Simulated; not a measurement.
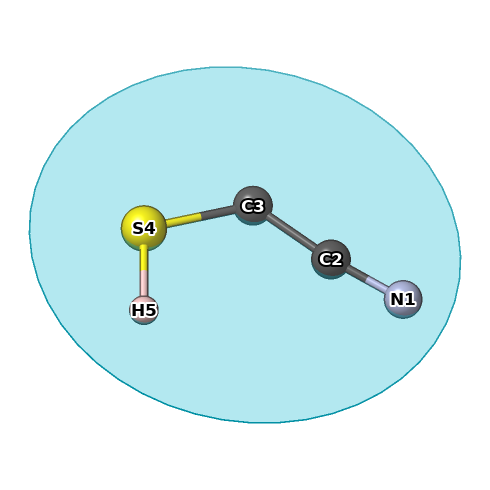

A disc through the centre of mass is drawn in. Distant atoms are faded towards the background colour. The computed structure is the end point of a PBE-D4/def2-SVP optimisation. No frequency run is at hand to confirm it as a minimum.

Is the plane of the disc a mirror plane of the structure?

Answer. Yes. The reflection leaves N1, C2, C3, S4, H5 in place. The point group is Cs.

Cost: the calculation behind this (5 atoms in its input) took 8 s (wall time) on 2 threads of Arm Neoverse V1. The host was shared, and the program was a development build.
